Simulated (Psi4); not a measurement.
## Field calculation, with input and output: CH₄FSi

System: CH₄FSi, multiplicity 2, SMILES C[SiH]F.
Method: SOS-MP2/6-31G, UHF, in an applied electric field (Psi4 1.11).

The geometry comes from this level: PBE0-D4/def2-TZVP.

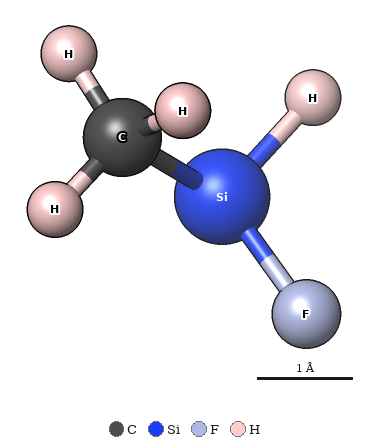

The structure (ball-and-stick view, seen at a tilt). Bond lengths as drawn: C–H 1.09 Å, C–Si 1.86 Å, F–Si 1.61 Å and H–Si 1.49 Å.

Input file (ch4fsi.in)
```
memory 1.6 GB

molecule {
  0 2
  C     -1.23493602     0.73604833    -0.56313839
  Si     1.73363475    -1.12268629    -0.19672049
  F      1.21074753    -3.42569552     1.71889488
  H     -2.73046528    -0.39268509    -1.42504247
  H     -0.88854922     2.38275567    -1.76065783
  H     -1.89104893     1.39518480     1.28425787
  H      3.80080615     0.42707810     0.94240642
  units au
  symmetry c1
  no_reorient
  no_com
}

set basis 6-31G
set reference uhf
set scf_type direct
set freeze_core true
set mp2_type df
set perturb_h true
set perturb_with dipole
set perturb_dipole [0.0, 0.0, 0.02]

energy_value = energy('sos-mp2')
```

Hardware: 1 thread of Intel Xeon @ 2.60GHz (Ice Lake), 24 GiB of memory available, shared host.

Command:
```bash
psi4 -n 1 ch4fsi.in ch4fsi.out
```

The program's output
```
Psi4 1.11 release

   => Loading Basis Set <=

    Name: 6-31G
    Role: ORBITAL
    Keyword: BASIS

         ---------------------------------------------------------
                                   SCF
                              UHF Reference
                        1 Threads,   1525 MiB Core
         ---------------------------------------------------------

  ==> Geometry <==

    Molecular point group: c1
    Full point group: C1

    Geometry (in Bohr), charge = 0, multiplicity = 2:

       Center              X                  Y                   Z               Mass
    ------------   -----------------  -----------------  -----------------  -----------------
         C           -1.234936020000     0.736048330000    -0.563138390000    12.000000000000
         SI           1.733634750000    -1.122686290000    -0.196720490000    27.976926534650
         F            1.210747530000    -3.425695520000     1.718894880000    18.998403162730
         H           -2.730465280000    -0.392685090000    -1.425042470000     1.007825032230
         H           -0.888549220000     2.382755670000    -1.760657830000     1.007825032230
         H           -1.891048930000     1.395184800000     1.284257870000     1.007825032230
         H            3.800806150000     0.427078100000     0.942406420000     1.007825032230

  Running in c1 symmetry.

  Rotational constants: A =      0.70466  B =      0.14094  C =      0.12443 [cm^-1]
  Rotational constants: A =  21125.29261  B =   4225.14435  C =   3730.18104 [MHz]
  Nuclear repulsion =  107.050014018114794

  Charge       = 0
  Multiplicity = 2
  Electrons    = 33
  Nalpha       = 17
  Nbeta        = 16

  ==> Algorithm <==

  SCF Algorithm Type is DIRECT.
  DIIS enabled.
  MOM disabled.
  Fractional occupation disabled.
  Guess Type is SAD.
  Energy threshold   = 1.00e-08
  Density threshold  = 1.00e-08
  Integral threshold = 1.00e-12

  ==> Primary Basis <==

  Basis Set: 6-31G
    Blend: 6-31G
    Number of shells: 25
    Number of basis functions: 39
    Number of Cartesian functions: 39
    Spherical Harmonics?: false
    Max angular momentum: 1

   => Loading Basis Set <=

    Name: (6-31G AUX)
    Role: JKFIT
    Keyword: DF_BASIS_SCF

  Starting with a DF guess...

  ==> Integral Setup <==

  DFHelper Memory: AOs need 0.006 GiB; user supplied 1.118 GiB.
  SCF_SUBTYPE=INCORE selected. In-core MEM_DF algorithm will be used.
  Using in-core AOs.

  ==> MemDFJK: Density-Fitted J/K Matrices <==

    J tasked:                   Yes
    K tasked:                   Yes
    wK tasked:                   No
    Memory [MiB]:              1144
    Algorithm:                 Core
    Schwarz Cutoff:           1E-12
    Mask sparsity (%):       0.5260
    Fitting Condition:        1E-10

   => Auxiliary Basis Set <=

  Basis Set: (6-31G AUX)
    Blend: CC-PVDZ-JKFIT
    Number of shells: 120
    Number of basis functions: 392
    Number of Cartesian functions: 392
    Spherical Harmonics?: false
    Max angular momentum: 3

  Perturbing V by 0.020000 mu(z).
  Minimum eigenvalue in the overlap matrix is 2.2165555530E-02.
  Reciprocal condition number of the overlap matrix is 4.7495963195E-03.
    Using symmetric orthogonalization.

  ==> Pre-Iterations <==

  SCF Guess: Superposition of Atomic Densities via on-the-fly atomic UHF (no occupation information).

   -------------------------
    Irrep   Nso     Nmo
   -------------------------
     A         39      39
   -------------------------
    Total      39      39
   -------------------------

  ==> Iterations <==

                           Total Energy        Delta E     RMS |[F,P]|

   @DF-UHF iter SAD:  -427.69603710397945   -4.27696e+02   0.00000e+00
   @DF-UHF iter   1:  -428.42910659936649   -7.33069e-01   9.78522e-03 ADIIS/DIIS
   @DF-UHF iter   2:  -428.48713333749254   -5.80267e-02   5.28741e-03 ADIIS/DIIS
   @DF-UHF iter   3:  -428.50228784181695   -1.51545e-02   7.36755e-04 ADIIS/DIIS
   @DF-UHF iter   4:  -428.50303086696999   -7.43025e-04   2.43376e-04 ADIIS/DIIS
   @DF-UHF iter   5:  -428.50311007179391   -7.92048e-05   6.39279e-05 DIIS
   @DF-UHF iter   6:  -428.50312014213864   -1.00703e-05   1.79438e-05 DIIS
   @DF-UHF iter   7:  -428.50312137610558   -1.23397e-06   6.93049e-06 DIIS
   @DF-UHF iter   8:  -428.50312158173386   -2.05628e-07   2.33802e-06 DIIS
   @DF-UHF iter   9:  -428.50312160486857   -2.31347e-08   5.95023e-07 DIIS
   @DF-UHF iter  10:  -428.50312160609792   -1.22935e-09   1.61142e-07 DIIS
   @DF-UHF iter  11:  -428.50312160617409   -7.61702e-11   6.16654e-08 DIIS
   @DF-UHF iter  12:  -428.50312160618620   -1.21076e-11   1.79069e-08 DIIS
   @DF-UHF iter  13:  -428.50312160618716   -9.66338e-13   5.36356e-09 DIIS

  DF guess converged.

  ==> DirectJK: Integral-Direct J/K Matrices <==

    J tasked:                  Yes
    K tasked:                  Yes
    wK tasked:                  No
    Integrals threads:           1
    Screening Type:           CSAM
    Screening Cutoff:        1E-12
    Incremental Fock:           No

   @UHF iter  14:  -428.50323479825431   -4.28503e+02   2.99148e-06 DIIS
   @UHF iter  15:  -428.50323480879950   -1.05452e-08   1.05386e-06 DIIS
   @UHF iter  16:  -428.50323480989994   -1.10043e-09   5.08751e-07 DIIS
   @UHF iter  17:  -428.50323481019734   -2.97405e-10   1.26961e-07 DIIS
   @UHF iter  18:  -428.50323481024691   -4.95675e-11   4.61420e-08 DIIS
   @UHF iter  19:  -428.50323481025413   -7.21911e-12   2.19120e-08 DIIS
   @UHF iter  20:  -428.50323481025606   -1.93268e-12   9.56442e-09 DIIS
  Energy and wave function converged.

  ==> Post-Iterations <==

   @Spin Contamination Metric:   1.541589173E-03
   @S^2 Expected:                7.500000000E-01
   @S^2 Observed:                7.515415892E-01
   @S   Expected:                5.000000000E-01
   @S   Observed:                5.000000000E-01

    Orbital Energies [Eh]
    ---------------------

    Alpha Occupied:

       1A    -68.836516     2A    -26.277229     3A    -11.222183
       4A     -6.199014     5A     -4.308713     6A     -4.301525
       7A     -4.299753     8A     -1.587919     9A     -0.967813
      10A     -0.757662    11A     -0.670931    12A     -0.662531
      13A     -0.609319    14A     -0.574029    15A     -0.554533
      16A     -0.470772    17A     -0.328231

    Alpha Virtual:

      18A      0.146154    19A      0.178943    20A      0.233676
      21A      0.266695    22A      0.286154    23A      0.310427
      24A      0.354670    25A      0.400639    26A      0.468267
      27A      0.526752    28A      0.797680    29A      0.811557
      30A      0.873457    31A      1.168082    32A      1.198591
      33A      1.242675    34A      1.251983    35A      1.364676
      36A      1.565995    37A      1.593342    38A      1.674834
      39A      2.080903

    Beta Occupied:

       1A    -68.829801     2A    -26.273734     3A    -11.221176
       4A     -6.188532     5A     -4.297228     6A     -4.294940
       7A     -4.285555     8A     -1.578420     9A     -0.960083
      10A     -0.732669    11A     -0.659123    12A     -0.642320
      13A     -0.586931    14A     -0.564803    15A     -0.548616
      16A     -0.455930

    Beta Virtual:

      17A      0.065934    18A      0.170692    19A      0.191741
      20A      0.253848    21A      0.276792    22A      0.297074
      23A      0.321603    24A      0.369508    25A      0.451835
      26A      0.487274    27A      0.549333    28A      0.802068
      29A      0.818938    30A      0.879972    31A      1.176162
      32A      1.202455    33A      1.247455    34A      1.253464
      35A      1.370040    36A      1.580385    37A      1.596762
      38A      1.678639    39A      2.089823

    Final Occupation by Irrep:
              A
    DOCC [    16 ]
    SOCC [     1 ]
    NA   [    17 ]
    NB   [    16 ]

  @UHF Final Energy:  -428.50323481025606

   => Energetics <=

    Nuclear Repulsion Energy =            107.0500140181147941
    One-Electron Energy =                -806.3579628405454969
    Two-Electron Energy =                 270.8047140121746565
    Total Energy =                       -428.5032348102560604

  UHF NO Occupations:
  HONO-2 :   15  A 1.9998703
  HONO-1 :   16  A 1.9995485
  HONO-0 :   17  A 1.0000000
  LUNO+0 :   18  A 0.0004515
  LUNO+1 :   19  A 0.0001297
  LUNO+2 :   20  A 0.0001148
  LUNO+3 :   21  A 0.0000413

Computation Completed

Properties will be evaluated at   0.000000,   0.000000,   0.000000 [a0]

Properties computed using the SCF density matrix

 Multipole Moments:

 ------------------------------------------------------------------------------------
     Multipole            Electronic (a.u.)      Nuclear  (a.u.)        Total (a.u.)
 ------------------------------------------------------------------------------------

 L = 1.  Multiply by 2.5417464519 to convert [e a0] to [Debye]
 Dipole X            :        -26.1957717           26.0487409           -0.1470309
 Dipole Y            :         39.1163792          -38.3202443            0.7961349
 Dipole Z            :         -9.5635051            8.3781007           -1.1854044
 Magnitude           :                                                    1.4354904

 ------------------------------------------------------------------------------------

	total time  =          2 seconds =       0.03 minutes
 MINTS: Wrapper to libmints.

   Calculation information:
      Number of threads:                 1
      Number of atoms:                   7
      Number of AO shells:              25
      Number of SO shells:              25
      Number of primitives:             70
      Number of atomic orbitals:        39
      Number of basis functions:        39

      Number of irreps:                  1
      Integral cutoff                 1.00e-12
      Number of functions per irrep: [  39 ]

 OEINTS: Overlap, kinetic, potential, dipole, and quadrupole integrals
         stored in file 35.

      Computing two-electron integrals...done
      Computed 291728 non-zero two-electron integrals.
        Stored in file 33.

  Module OCC Options:
  ----------------------------------------------------------------------------
  ACTIVE                        => (empty)
  BASIS_RELATIVISTIC            => (empty)
  BENCH                         => (empty)
  CACHELEVEL                    => (empty)
  CCL_ENERGY                    => (empty)
  CC_MAXITER                    => (empty)
  CC_TYPE                       => (empty)
  CEPA_OS_SCALE                 => (empty)
  CEPA_SOS_SCALE                => (empty)
  CEPA_SS_SCALE                 => (empty)
  CEPA_TYPE                     => (empty)
  CI_TYPE                       => (empty)
  CUBEPROP_BASIS_FUNCTIONS      => (empty)
  CUBEPROP_FILEPATH             => (empty)
  CUBEPROP_ISOCONTOUR_THRESHOLD => (empty)
  CUBEPROP_ORBITALS             => (empty)
  CUBEPROP_TASKS                => (empty)
  CUBIC_BASIS_TOLERANCE         => (empty)
  CUBIC_BLOCK_MAX_POINTS        => (empty)
  CUBIC_GRID_OVERAGE            => (empty)
  CUBIC_GRID_SPACING            => (empty)
  CUTOFF                        => (empty)
  DDX                           => (empty)
  DEBUG                         => (empty)
  DERTYPE                       => (empty)
  DF_BASIS_CC                   => (empty)
  DIE_IF_NOT_CONVERGED          => (empty)
  DIIS_MAX_VECS                 => (empty)
  DIIS_MIN_VECS                 => (empty)
  DKH_ORDER                     => (empty)
  DOCC                          => (empty)
  DO_DIIS                       => (empty)
  DO_LEVEL_SHIFT                => (empty)
  DO_SCS                        => (empty)
  DO_SOS                        => (empty)
  E3_SCALE                      => (empty)
  EA_POLES                      => (empty)
  EKT_EA                        => (empty)
  EKT_IP                        => (empty)
  EP_EA_POLES                   => (empty)
  EP_IP_POLES                   => (empty)
  EP_MAXITER                    => (empty)
  EXTERNAL_POTENTIAL_SYMMETRY   => (empty)
  E_CONVERGENCE                 => 1e-06           !
  FREEZE_CORE                   => TRUE            !
  FREEZE_CORE_POLICY            => (empty)
  FROZEN_DOCC                   => (empty)
  FROZEN_UOCC                   => (empty)
  INTEGRAL_PACKAGE              => (empty)
  IP_POLES                      => (empty)
  LEVEL_SHIFT                   => (empty)
  LITERAL_CFOUR                 => (empty)
  LS_THC_BASIS_TOLERANCE        => (empty)
  LS_THC_DF                     => (empty)
  LS_THC_PRUNING_SCHEME         => (empty)
  LS_THC_RADIAL_POINTS          => (empty)
  LS_THC_SPHERICAL_POINTS       => (empty)
  LS_THC_S_EPSILON              => (empty)
  LS_THC_WEIGHTS_TOLERANCE      => (empty)
  MAT_NUM_COLUMN_PRINT          => (empty)
  MAX_MOGRAD_CONVERGENCE        => (empty)
  MAX_RADIAL_MOMENT             => (empty)
  MBIS_D_CONVERGENCE            => (empty)
  MBIS_MAXITER                  => (empty)
  MBIS_PRUNING_SCHEME           => (empty)
  MBIS_RADIAL_POINTS            => (empty)
  MBIS_SPHERICAL_POINTS         => (empty)
  MOGRAD_DAMPING                => (empty)
  MOLDEN_WITH_VIRTUAL           => (empty)
  MO_MAXITER                    => (empty)
  MO_READ                       => (empty)
  MO_STEP_MAX                   => (empty)
  MO_WRITE                      => (empty)
  MP2_OS_SCALE                  => (empty)
  MP2_SOS_SCALE                 => (empty)
  MP2_SOS_SCALE2                => (empty)
  MP2_SS_SCALE                  => (empty)
  MP2_TYPE                      => DF              !
  MP_TYPE                       => (empty)
  NAT_ORBS                      => (empty)
  NUM_FROZEN_DOCC               => (empty)
  NUM_FROZEN_UOCC               => (empty)
  NUM_GPUS                      => (empty)
  OCC_ORBS_PRINT                => (empty)
  OEPROP                        => (empty)
  OPT_METHOD                    => (empty)
  ORBITAL_OPTIMIZER_PACKAGE     => (empty)
  ORB_OPT                       => FALSE           !
  ORB_RESP_SOLVER               => (empty)
  ORTH_TYPE                     => (empty)
  OS_SCALE                      => (empty)
  PARENT_SYMMETRY               => (empty)
  PCG_BETA_TYPE                 => (empty)
  PCG_CONVERGENCE               => (empty)
  PCG_MAXITER                   => (empty)
  PCM                           => (empty)
  PE                            => (empty)
  PRINT                         => (empty)
  PRINT_NOONS                   => (empty)
  PROPERTIES                    => (empty)
  PROPERTIES_ORIGIN             => (empty)
  PUREAM                        => (empty)
  QC_MODULE                     => (empty)
  RAS1                          => (empty)
  RAS2                          => (empty)
  RAS3                          => (empty)
  RAS4                          => (empty)
  RELATIVISTIC                  => (empty)
  RELAXED                       => (empty)
  REMP_A                        => (empty)
  RESTRICTED_DOCC               => (empty)
  RESTRICTED_UOCC               => (empty)
  RMS_MOGRAD_CONVERGENCE        => (empty)
  R_CONVERGENCE                 => (empty)
  SCF_TYPE                      => DIRECT          !
  SCREENING                     => (empty)
  SCS_TYPE                      => (empty)
  SOCC                          => (empty)
  SOS_TYPE                      => (empty)
  SPIN_SCALE_TYPE               => SOS             !
  SS_SCALE                      => (empty)
  SYMMETRIZE                    => (empty)
  TPDM_ABCD_TYPE                => (empty)
  WFN                           => (empty)
  WFN_TYPE                      => OMP2            !
  WRITER_FILE_LABEL             => (empty)
  ZORA_BASIS_TOLERANCE          => (empty)
  ZORA_NR_DEBUG                 => (empty)
  ZORA_PRUNING_SCHEME           => (empty)
  ZORA_RADIAL_POINTS            => (empty)
  ZORA_SPHERICAL_POINTS         => (empty)

 ==============================================================================
 ==============================================================================
 ==============================================================================

                             MP2

 ==============================================================================
 ==============================================================================
 ==============================================================================

	MO spaces per irreps...

	IRREP   FC   AOCC  BOCC  AVIR    BVIR  FV
	==========================================
	   A     7    10     9    22     23     0
	==========================================

	Computing MP2 energy using SCF MOs (Canonical MP2)...
	==============================================================================
	Nuclear Repulsion Energy (a.u.)    :   107.05001401811479
	SCF Energy (a.u.)                  :  -428.50323481025606
	REF Energy (a.u.)                  :  -428.50323481025606
	Alpha-Alpha Contribution (a.u.)    :    -0.02936207426889
	Alpha-Beta Contribution (a.u.)     :    -0.19607376958023
	Beta-Beta Contribution (a.u.)      :    -0.02891098747667
	Scaled_SS Correlation Energy (a.u.):    -0.01942435391519
	Scaled_OS Correlation Energy (a.u.):    -0.23528852349627
	SCS-MP2 Total Energy (a.u.)        :  -428.75794768766747
	SOS-MP2 Total Energy (a.u.)        :  -428.73852333375231
	SCSN-MP2 Total Energy (a.u.)       :  -428.60579539892825
	SCS-MP2-VDW Total Energy (a.u.)    :  -428.78334576619153
	SOS-PI-MP2 Total Energy (a.u.)     :  -428.77773808766835
	MP2 Correlation Energy (a.u.)      :    -0.25434683132579
	MP2 Total Energy (a.u.)            :  -428.75758164158185
	==============================================================================

	total time  =          0 seconds =       0.00 minutes

    Psi4 run time: 0:00:02.67
```

Results in brief

- outcome: converged
- total energy: −428.738523 hartree
- SCF energy: −428.503235 hartree
- MP2 energy: −428.757582 hartree
- correlation energy: −0.235289 hartree
- basis functions: 39
- ⟨S²⟩: 0.752
- wall time: 4.2 s
- peak memory: 0.19 GiB
